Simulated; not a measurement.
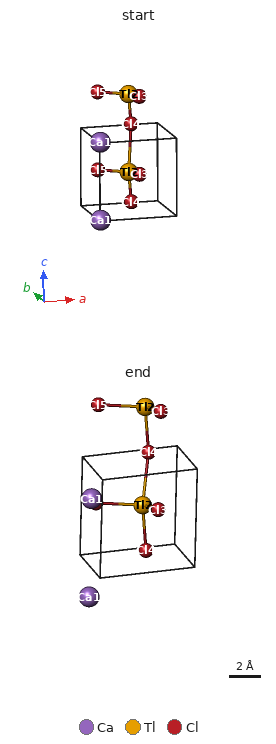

The structure of a crystal of CaTlCl3 (built on the KIO3 type) (coarse preliminary run) before (top) and after (bottom) a relaxation, at one scale.

The picture is a ball-and-stick view of the cell of the calculation, repeated 1 × 1 × 2 with one cell outlined, seen slightly off an axis.

Case: KIO3 type (R3m, No. 160).

Method: DFT PBE, scalar-relativistic, plane waves, PAW.

The input:
```yaml
crystal:
  lattice:
    - [3.6200010173, 2.0900085618, 3.0165542697]
    - [-3.6200010173, 2.0900085618, 3.0165542697]
    - [0.0, -4.1800171236, 3.0165542697]
  atoms:
    - { symbol: Ca, position: [0.0093, 0.0093, 0.0093] }
    - { symbol: Tl, position: [0.5, 0.5, 0.5] }
    - { symbol: Cl, position: [0.5442, 0.1072, 0.5442] }
    - { symbol: Cl, position: [0.5442, 0.5442, 0.1072] }
    - { symbol: Cl, position: [0.1072, 0.5442, 0.5442] }
basis:
  ecutwfc: 420
kpoints:
  mp_grid: { grid: [3, 3, 3] }
hamiltonian:
  xc: pbe
scf:
  occupations: { method: gaussian, width: 0.1 }
  lower_state_search: "off"
output:
  forces: true
  stress: true
  eigenvalues: true
relax:
  adjacent_minimum: "off"
  f_tol: 0.04
  max_steps: 70
  cell: { stress_tol: 0.4 }
```

Command:
```bash
dft run input.yaml --threads 1 --pin off --max-ram 2560MiB --backend cpu --events-out ev --progress --plain --runs-dir out
```

**Describe what moved and what it gained.**

After 17 accepted moves (19 points after the start) the energy has fallen by 2278 meV per atom. The largest force component goes from 16 to 0.011 eV/Å. Pressure: 30.13 GPa at the start and −0.03 GPa at the end. The SCF was repeated twice at an unchanged geometry on a basis and grid sized afresh for the cell, which shifted the energy by 23.0 meV per atom at most. The atom that moves furthest relative to the cell is Ca1 (1.84 Å along [−1 −1 −1]). By element the largest moves are Ca 1.84 Å, Cl 0.67 Å, Tl 0.63 Å. The drawn cell changes as follows: a = b = c 5.155 → 6.448 Å (+25.1 %), α 89.2° → 84.5°, β 89.2° → 84.5°, γ 89.2° → 84.5°; the volume changes by +93.3 %. Some distances before and after: Tl2–Cl3 2.044 → 3.091 Å, Ca1–Cl3 3.441 → 2.550 Å, Tl2–Cl3 (another image) 3.153 → 3.461 Å. Bond angles that change, for instance: Cl3–Ca1–Cl4 72.6° → 101.8°. The space group stays R3m (No. 160).

The PBE cell relaxation behind this (5 atoms in its input) needed 60 s (wall time) on one thread of Arm Neoverse V2, with a peak memory of 0.4 GiB. The host was shared, so the time is rough. The program was a development build.
